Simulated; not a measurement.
# Amorphous SiGe before and after relaxation

Amorphous SiGe at 3.78 g/cm³. 72 atoms were held at 3500 K as a melt, then quenched to 300 K at 20 K/ps, with Tersoff's potential (1989), then annealed at 800 K for 20 ps. After that cell and atoms were relaxed with PBE. The plots compare the cell that the potential left with the relaxed one, as smoothed shares.

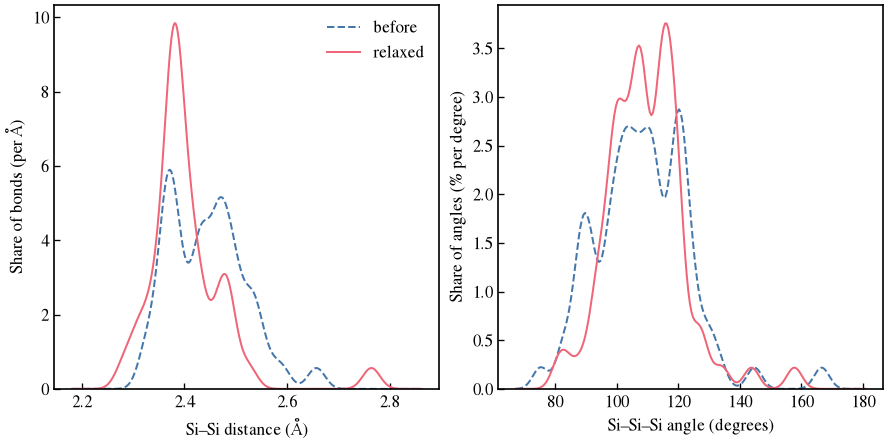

The mean Si–Si bond goes from 2.444 to 2.405 Å. The Si–Si–Si angles average 108.6° before and 109.6° after, with standard deviations of 15.1° and 12.4°. The relaxation frees 45 meV per atom. No Si atom changes its number of Si neighbours.

Unless a measurement is named, the values are calculated.

Wall times of the underlying runs (PBE, SiGe, 72 atoms, k-mesh 1×1×1, cutoff 420 eV), all on 4 threads of Arm Neoverse V1, shared host:

| run | wall time |
| --- | --- |
| SCF | 18 s |
| cell relaxation | 4.9 min |
